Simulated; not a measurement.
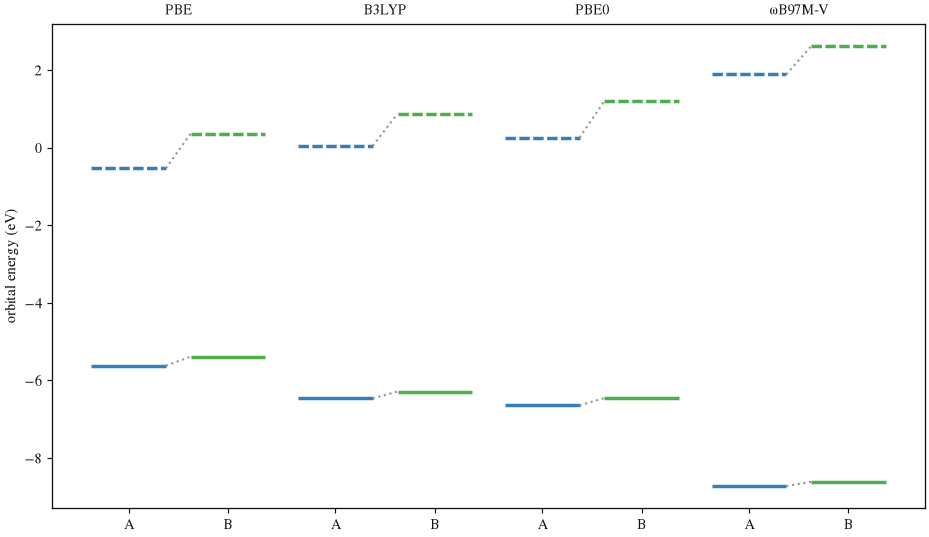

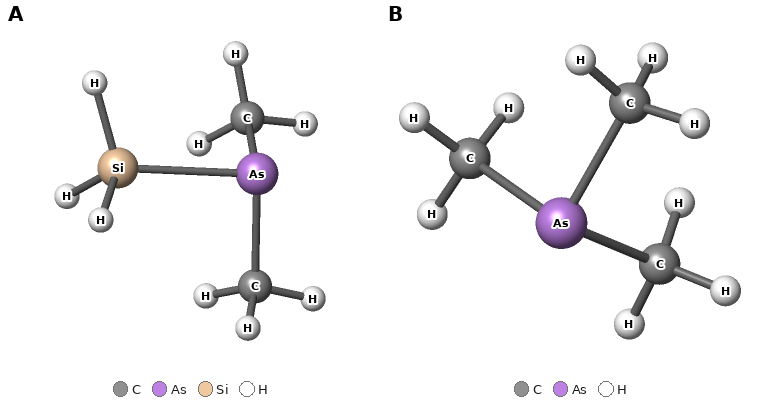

One change: A, C₂H₉AsSi (SMILES C[As](C)[SiH3]), becomes B, C₃H₉As (SMILES C[As](C)C). SiH₃ on As is replaced by CH₃. HOMO (solid) and LUMO (dashed) computed in def2-TZVPP at PBE0-D4/def2-TZVP geometries, both minima by their frequencies, gas phase. Empty levels above zero depend strongly on the basis.

What does the change do to HOMO and LUMO?

PBE: the HOMO rises by 0.23 eV, the LUMO rises by 0.90 eV, and the separation goes from 5.09 to 5.75 eV. B3LYP: the HOMO rises by 0.18 eV, the LUMO rises by 0.83 eV, and the separation goes from 6.51 to 7.16 eV. PBE0: the HOMO rises by 0.19 eV, the LUMO rises by 0.94 eV, and the separation goes from 6.90 to 7.65 eV. ωB97M-V: the HOMO rises by 0.11 eV, the LUMO rises by 0.73 eV, and the separation goes from 10.61 to 11.23 eV.

Do the functionals agree on the effect?

They agree on the direction for both levels; the HOMO shift lies between 0.11 and 0.23 eV and the LUMO shift between 0.73 and 0.94 eV, while the separations themselves differ by up to 5.5 eV between functionals.
